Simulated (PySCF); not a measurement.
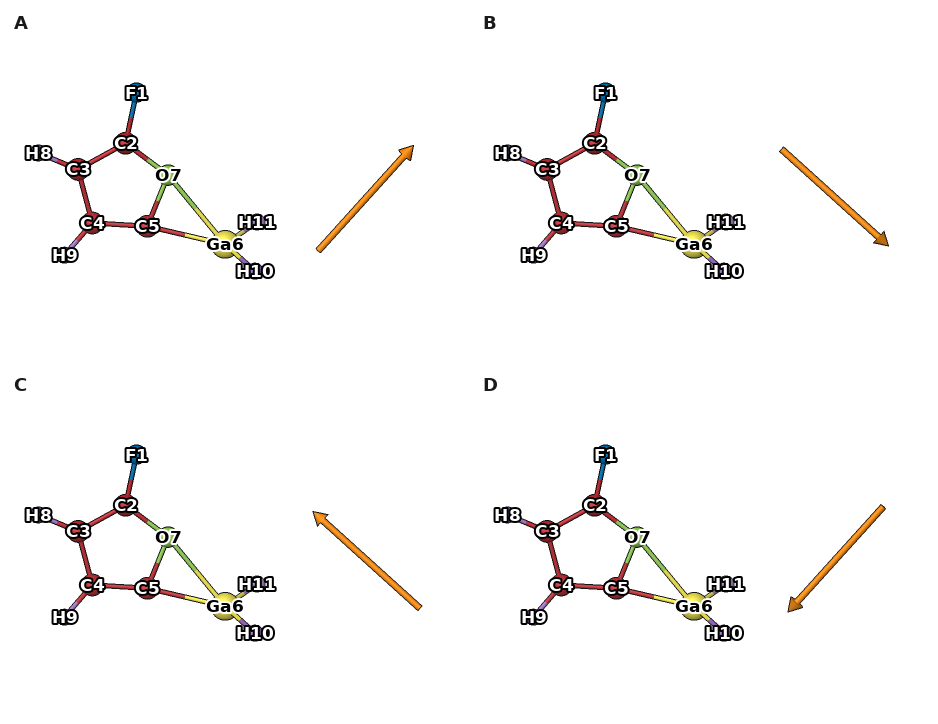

The same molecule four times, each with an arrow. Computed geometry: GFN2-xTB optimisation. No frequency run is at hand to confirm it as a minimum. Level of theory: ωB97X-D/def2-SVPD, gas phase (PySCF 2.14.0).

Which arrow points along the dipole moment, from the negative to the positive end?

D. The dipole moment is 1.59 D; it points from the side of F1 to the side of H9 (the outermost atoms at the two ends).

The geometry is semi-empirical. Around Ga such bond lengths and angles can be off by a tenth of an ångström or more and by several degrees, and values that hang on the shape move with them.

The TDDFT wB97X-D/def2-SVPD run behind this (11 atoms in its input) took 78 s on one thread (processor not recorded).
